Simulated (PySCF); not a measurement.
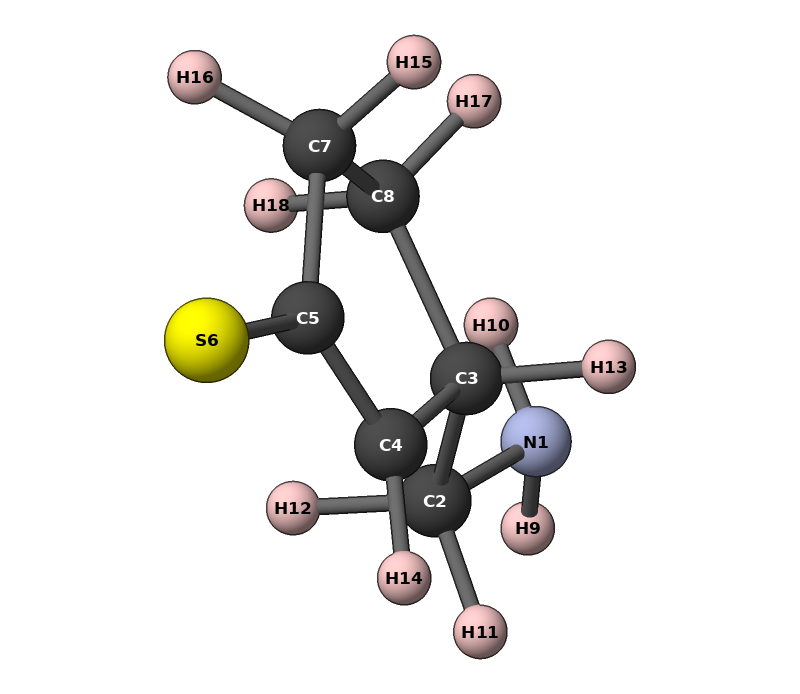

The questions are on Mulliken spin populations. State: neutral, doublet. The geometry was computed by an optimisation with GFN2-xTB. No frequency run is at hand to confirm it as a minimum. Properties computed with UKS B3LYP, pcH-1 on C H N S, non-relativistic (PySCF 2.14.0).

Give the Mulliken spin populations atom by atom.

| atom | value (e) |
| --- | --- |
| N1 | 0.00 |
| C2 | 0.01 |
| C3 | −0.04 |
| C4 | 0.48 |
| C5 | −0.16 |
| S6 | 0.69 |
| C7 | 0.01 |
| C8 | 0.00 |
| H9 | 0.00 |
| H10 | 0.00 |
| H11 | 0.00 |
| H12 | 0.00 |
| H13 | 0.03 |
| H14 | −0.02 |
| H15 | 0.00 |
| H16 | 0.00 |
| H17 | 0.00 |
| H18 | 0.00 |

The run warned: orbitally degenerate or nearly so: second-order g, spin-orbit hyperfine and D do not apply.

Mulliken values depend strongly on the basis set.

The PySCF run behind this (18 atoms in its input) took 97 s of wall time on one thread of Arm Neoverse V2, with a peak memory of 0.97 GiB. The host was shared, so the time is rough.
